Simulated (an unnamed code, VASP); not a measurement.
## InSe in two plane-wave programs

Aim: how closely do two programs agree when they are given the same cell, functional and k mesh?

Method: plane waves, with VASP 6.6.1 beside it; G0W0 gap at PBE, in the unnamed code.

In doubt: GW ran without a cut-off Coulomb interaction for the vacuum, so the values of those runs are not to be relied on.

## Step 1: Starting point

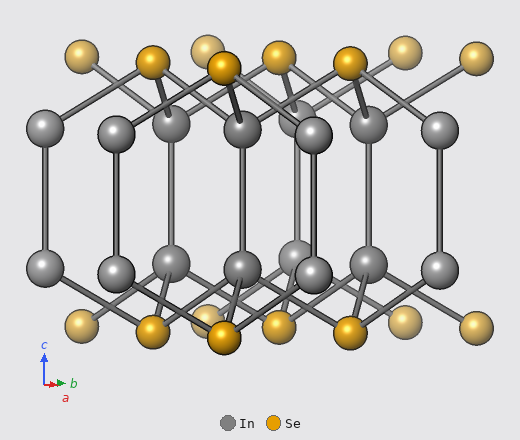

The starting structure, seen from the side, with the c axis up (indium grey, selenium orange). 2×2×1 cells are drawn. Some periodic images of atoms are drawn too.

The cell holds 4 atoms: 2 In and 2 Se. Cell: a = 4.030 Å, b = 4.030 Å, c = 20.000 Å, α = 90.0°, β = 90.0°, γ = 120.0°. Vacuum lies along c.

## Step 2: VASP: G0W0 gap, PBE

Quasiparticle shifts depend on high empty states and on the cores, so they are the hardest test of two PAW sets.

Lines of VASP's logs that name or quote its potential files are left out.

File INCAR:

```
SYSTEM = InSe
PREC = Accurate
ENCUT = 300
ISMEAR = 0
SIGMA = 0.01
LREAL = .FALSE.
GGA = PE
NBANDS = 552
ALGO = EVGW0
NELMGW = 1
ENCUTGW = 90
NOMEGA = 48
PRECFOCK = Fast
NBANDSGW = 32
LWAVE = .FALSE.
LCHARG = .FALSE.
```

File POSCAR:

```
InSe
1.0
    4.0301060000      0.0000000000      0.0000000000
   -2.0150530000      3.4901741759      0.0000000000
    0.0000000000      0.0000000000     20.0000000000
In Se
2 2
Direct
    0.3333333333      0.6666666667      0.5705341042
    0.3333333333      0.6666666667      0.4294658958
    0.6666666667      0.3333333333      0.6359127243
    0.6666666667      0.3333333333      0.3640872757
```

File KPOINTS:

```
Automatic mesh
0
Gamma
9 9 1
0 0 0
```

Potentials, in the order of the species: In_d_GW and Se_GW (PBE family, release 64).

Run with:

```console
mpirun -np 8 vasp_std
```

Numbers of over 12 decimals in the logs are rounded to 6 here.

The log of the run:

```text
[banner, memory and clock lines left out]
running    8 mpi-ranks, on    1 nodes
 distrk:  each k-point on    8 cores,    1 groups
 distr:  one band on    1 cores,    8 groups

 POSCAR found type information on POSCAR InSe
 POSCAR found :  2 types and       4 ions
|                                                                             |
|           W    W    AA    RRRRR   N    N  II  N    N   GGGG   !!!           |
|           W    W   A  A   R    R  NN   N  II  NN   N  G    G  !!!           |
|           W    W  A    A  R    R  N N  N  II  N N  N  G       !!!           |
|           W WW W  AAAAAA  RRRRR   N  N N  II  N  N N  G  GGG   !            |
|           WW  WW  A    A  R   R   N   NN  II  N   NN  G    G                |
|           W    W  A    A  R    R  N    N  II  N    N   GGGG   !!!           |
|                                                                             |
|     For optimal performance we recommend to set                             |
|       NCORE = 2 up to number-of-cores-per-socket                            |
|     NCORE specifies how many cores store one orbital (NPAR=cpu/NCORE).      |
|     This setting can greatly improve the performance of VASP for DFT.       |
|     The default, NCORE=1 might be grossly inefficient on modern             |
|     multi-core architectures or massively parallel machines. Do your        |
|     Unfortunately you need to use the default for GW and RPA                |
|     calculations (for HF NCORE is supported but not extensively tested      |
|     yet).                                                                   |
|                                                                             |

|                                                                             |
|           W    W    AA    RRRRR   N    N  II  N    N   GGGG   !!!           |
|           W    W   A  A   R    R  NN   N  II  NN   N  G    G  !!!           |
|           W    W  A    A  R    R  N N  N  II  N N  N  G       !!!           |
|           W WW W  AAAAAA  RRRRR   N  N N  II  N  N N  G  GGG   !            |
|           WW  WW  A    A  R   R   N   NN  II  N   NN  G    G                |
|           W    W  A    A  R    R  N    N  II  N    N   GGGG   !!!           |
|                                                                             |
|     The default for ENCUTGWSOFT is different in this version of VASP.       |
|     please manually set ENCUTGWSOFT =90 in the INCAR file.                  |
|                                                                             |

 LDA part: xc-table for (Slater+PW92), standard interpolation
 found WAVECAR, reading the header
 POSCAR, INCAR and KPOINTS ok, starting setup
 FFT: planning ... GRIDC
 FFT: planning ... GRID_SOFT
 FFT: planning ... GRID
 reading WAVECAR
 the WAVECAR file was read successfully
 initial charge from wavefunction

 The Fermi energy was updated, please check that it is located mid-gap
 values below the HOMO (VB) or above the LUMO (CB) will cause erroneous energies
 E-fermi :  -1.7348

 calculate exact exchange contribution
 the WAVEDER file was read successfully
energies w=
    0.000    0.000    0.489    0.000    0.976    0.000    1.460    0.000
    1.937    0.000    2.409    0.000    2.872    0.000    3.328    0.000
    3.774    0.000    4.213    0.000    4.644    0.000    5.068    0.000
    5.486    0.000    5.899    0.000    6.308    0.000    6.714    0.000
    7.120    0.000    7.526    0.000    7.935    0.000    8.347    0.000
    8.767    0.000    9.194    0.000    9.633    0.000   10.085    0.000
   10.553    0.000   11.042    0.000   11.555    0.000   12.097    0.000
   12.673    0.000   13.290    0.000   13.955    0.000   14.679    0.000
   15.473    0.000   16.353    0.000   17.336    0.000   18.448    0.000
   19.719    0.000   21.193    0.000   22.927    0.000   25.003    0.000
   27.537    0.000   30.705    0.000   34.782    0.000   40.222    0.000
   47.840    0.000   59.248    0.000   78.156    0.000  115.416    0.000
 responsefunction array rank=     568
 LDA part: xc-table for (Slater+PW92), standard interpolation

 allocating   6 responsefunctions rank=   568
 shmem allocating  48 responsefunctions rank=   568
 response function shared by NCSHMEM nodes    1
 Doing            6  frequencies on each core in blocks of           48
NQ=   1    0.0000    0.0000    0.0000,
|.........|.........|.........|.........|.........|.........|.........|.........
 performed       2064000 updates of chi_q(r,r)
 total number of BLAS operations       5050.77 Gflops
NQ=   2    0.1111   -0.0000    0.0000,
|.........|.........|.........|.........|.........|.........|.........|.........
 performed       5612000 updates of chi_q(r,r)
 total number of BLAS operations      13236.49 Gflops
NQ=   3    0.2222    0.0000    0.0000,
|.........|.........|.........|.........|.........|.........|.........|.........
 performed       9160000 updates of chi_q(r,r)
 total number of BLAS operations      21180.14 Gflops
NQ=   4    0.3333    0.0000    0.0000,
|.........|.........|.........|.........|.........|.........|.........|.........
 performed      12708000 updates of chi_q(r,r)
 total number of BLAS operations      29704.65 Gflops
NQ=   5    0.4444    0.0000    0.0000,
|.........|.........|.........|.........|.........|.........|.........|.........
 performed      16256000 updates of chi_q(r,r)
 total number of BLAS operations      38229.17 Gflops
NQ=   6    0.1111    0.1111    0.0000,
|.........|.........|.........|.........|.........|.........|.........|.........
 performed      20122000 updates of chi_q(r,r)
 total number of BLAS operations      47082.08 Gflops
NQ=   7    0.2222    0.1111    0.0000,
|.........|.........|.........|.........|.........|.........|.........|.........
 performed      24624000 updates of chi_q(r,r)
 total number of BLAS operations      57391.09 Gflops
NQ=   8    0.3333    0.1111    0.0000,
|.........|.........|.........|.........|.........|.........|.........|.........
 performed      29126000 updates of chi_q(r,r)
 total number of BLAS operations      68167.74 Gflops
NQ=   9    0.4444    0.1111    0.0000,
|.........|.........|.........|.........|.........|.........|.........|.........
 performed      32992000 updates of chi_q(r,r)
 total number of BLAS operations      77253.83 Gflops
NQ=  10    0.2222    0.2222    0.0000,
|.........|.........|.........|.........|.........|.........|.........|.........
 performed      36858000 updates of chi_q(r,r)
 total number of BLAS operations      86712.47 Gflops
NQ=  11    0.3333    0.2222    0.0000,
|.........|.........|.........|.........|.........|.........|.........|.........
 performed      41360000 updates of chi_q(r,r)
 total number of BLAS operations      98047.82 Gflops
NQ=  12    0.3333    0.3333    0.0000,
|.........|.........|.........|.........|.........|.........|.........|.........
 performed      43813000 updates of chi_q(r,r)
 total number of BLAS operations     104092.80 Gflops
 resolving degeneracies of screened two electron integrals

 calculate QP shifts <psi_nk| G(iteration)W_0 |psi_nk>: iteration 1
 entering main loop
```

Parts of OUTCAR (step 2):

```text
ion  position               nearest neighbor table
   1  0.333  0.667  0.571-   3 2.67   3 2.67   3 2.67   2 2.82
   2  0.333  0.667  0.429-   4 2.67   4 2.67   4 2.67   1 2.82
   3  0.667  0.333  0.636-   1 2.67   1 2.67   1 2.67
   4  0.667  0.333  0.364-   2 2.67   2 2.67   2 2.67

  LATTYP: Found a hexagonal cell.
 ALAT       =     4.0301060000
 C/A-ratio  =     4.9626486251

 Subroutine GETGRP returns: Found 12 space group operations
 (whereof 12 operations were pure point group operations)

The static configuration has the point symmetry D_3h.

 Found     12 irreducible k-points:

   k-points           NKPTS =     12   k-points in BZ     NKDIM =     81   number of bands    NBANDS=    552

   dimension x,y,z NGX =    24 NGY =   24 NGZ =  120
   dimension x,y,z NGXF=    48 NGYF=   48 NGZF=  240

   ENCUT  =  300.0 eV  22.05 Ry    4.70 a.u.   5.69  5.69 28.25*2*pi/ulx,y,z

   NELECT =      38.0000    total number of electrons

  energy-cutoff  :      300.00
  volume of cell :      281.32
      direct lattice vectors                 reciprocal lattice vectors
     4.030106000  0.000000000  0.000000000     0.248132431  0.143259326  0.000000000
    -2.015053000  3.490174176  0.000000000     0.000000000  0.286518652  0.000000000
     0.000000000  0.000000000 20.000000000     0.000000000  0.000000000  0.050000000

 k-points in reciprocal lattice and weights: Automatic mesh
   0.00000000  0.00000000  0.00000000       0.012
   0.11111111 -0.00000000  0.00000000       0.074
   0.22222222  0.00000000  0.00000000       0.074
   0.33333333  0.00000000  0.00000000       0.074
   0.44444444  0.00000000  0.00000000       0.074
   0.11111111  0.11111111  0.00000000       0.074
   0.22222222  0.11111111  0.00000000       0.148
   0.33333333  0.11111111  0.00000000       0.148
   0.44444444  0.11111111  0.00000000       0.074
   0.22222222  0.22222222  0.00000000       0.074
   0.33333333  0.22222222  0.00000000       0.148
   0.33333333  0.33333333  0.00000000       0.025

 E-fermi :  -1.7348

 QP shifts <psi_nk| G(iteration)W_0 |psi_nk>: iteration 1
 for sc-GW calculations column KS-energies equals QP-energies in previous step
 and V_xc(KS)=  KS-energies - (<T + V_ion + V_H > + <T+V_H+V_ion>^1  + <V_x>^1)
 k-point   1 :       0.0000    0.0000    0.0000
  band No.  KS-energies  QP-energies   sigma(KS)   V_xc(KS)     V^pw_x(r,r')   Z            occupation Imag(sigma)
    ...
     16      -2.9453      -3.6068     -13.0527     -12.1574     -14.4330       0.7389       2.0000       0.0904
     17      -2.8763      -3.5231     -13.1050     -12.2302     -14.4611       0.7393       2.0000       0.0882
     18      -2.8763      -3.5231     -13.1050     -12.2302     -14.4611       0.7393       2.0000       0.0882
     19      -2.6114      -3.3504     -11.6257     -10.6276     -12.6865       0.7404       2.0000       0.0889
     20      -0.9271      -0.4859      -9.6589     -10.2271      -6.9740       0.7765       0.0000       0.0257
     21       0.3093       0.7683      -8.9954      -9.5822      -5.6794       0.7822       0.0000       0.0176
     22       2.5768       3.0712      -9.1323      -9.7905      -5.1519       0.7511       0.0000      -0.0145
     23       2.5768       3.0712      -9.1323      -9.7905      -5.1519       0.7511       0.0000      -0.0145
    ...

 k-point   2 :       0.1111   -0.0000    0.0000
  band No.  KS-energies  QP-energies   sigma(KS)   V_xc(KS)     V^pw_x(r,r')   Z            occupation Imag(sigma)
    ...
     16      -3.4917      -4.1870     -12.5153     -11.5621     -14.0155       0.7294       2.0000       0.0993
     17      -3.0916      -3.7653     -12.9571     -12.0418     -14.3716       0.7360       2.0000       0.0925
     18      -3.0064      -3.6657     -13.0349     -12.1390     -14.4322       0.7359       2.0000       0.0902
     19      -2.5504      -3.2915     -11.7704     -10.7759     -12.8131       0.7452       2.0000       0.0900
     20      -0.3732       0.1198     -10.1426     -10.7851      -7.3624       0.7671       0.0000       0.0217
     21       0.9010       1.3939      -9.2905      -9.9303      -5.8628       0.7705       0.0000       0.0074
     22       1.9534       2.3861      -8.6913      -9.2585      -4.9772       0.7629       0.0000      -0.0119
     23       2.6841       3.1807      -9.1733      -9.8390      -5.1584       0.7460       0.0000      -0.0224
    ...

 k-point   3 :       0.2222    0.0000    0.0000
  band No.  KS-energies  QP-energies   sigma(KS)   V_xc(KS)     V^pw_x(r,r')   Z            occupation Imag(sigma)
    ...
     16      -4.1573      -4.9208     -12.0354     -10.9590     -13.9332       0.7094       2.0000       0.1232
     17      -3.4239      -4.1254     -12.7674     -11.8102     -14.2698       0.7329       2.0000       0.0979
     18      -3.3050      -3.9928     -12.8915     -11.9527     -14.3848       0.7325       2.0000       0.0953
     19      -2.5732      -3.3072     -11.9513     -10.9655     -12.9755       0.7446       2.0000       0.0956
     20       0.1561       0.7168     -10.3824     -11.1243      -7.2753       0.7559       0.0000       0.0237
     21       0.6123       0.9804      -8.3854      -8.8604      -4.9974       0.7749       0.0000       0.0016
     22       2.2115       2.7248      -9.3590     -10.0425      -5.5652       0.7509       0.0000      -0.0332
     23       2.4371       2.8193      -8.2078      -8.7081      -4.4954       0.7640       0.0000      -0.0437
    ...

 k-point   4 :       0.3333    0.0000    0.0000
  band No.  KS-energies  QP-energies   sigma(KS)   V_xc(KS)     V^pw_x(r,r')   Z            occupation Imag(sigma)
    ...
     16      -4.2149      -4.9734     -11.9905     -10.9126     -13.9239       0.7037       2.0000       0.1306
     17      -3.7532      -4.4762     -12.6050     -11.6117     -14.2024       0.7279       2.0000       0.1038
     18      -3.6040      -4.3140     -12.7653     -11.7904     -14.3528       0.7282       2.0000       0.1004
     19      -2.8631      -3.6093     -11.9217     -10.9204     -12.9479       0.7453       2.0000       0.1053
     20      -0.0062       0.3086      -8.3045      -8.7089      -5.1751       0.7784       0.0000      -0.0055
     21       0.0575       0.6086     -10.2088     -10.9310      -7.0294       0.7632       0.0000       0.0338
     22       1.9708       2.3309      -8.2424      -8.7137      -4.5826       0.7642       0.0000      -0.0404
     23       2.2835       2.7122      -8.7975      -9.3631      -5.0555       0.7581       0.0000      -0.0336
    ...

[... 4 further parts left out ...]
```

(Part 1 of 2 ends here.)

[Lines on the potential files, build, host, timing and source positions are cut from VASP's logs without a mark.]

[Logs are printed without paths, hosts, clocks, repeated set-up lines and the standing remarks that a program may print on its own settings, such as how far it seeks lower states.]

[Hosts, paths, dates, database ids (printed as entryN), source tags and the programs' standing remarks are cut or masked in the printed files.]
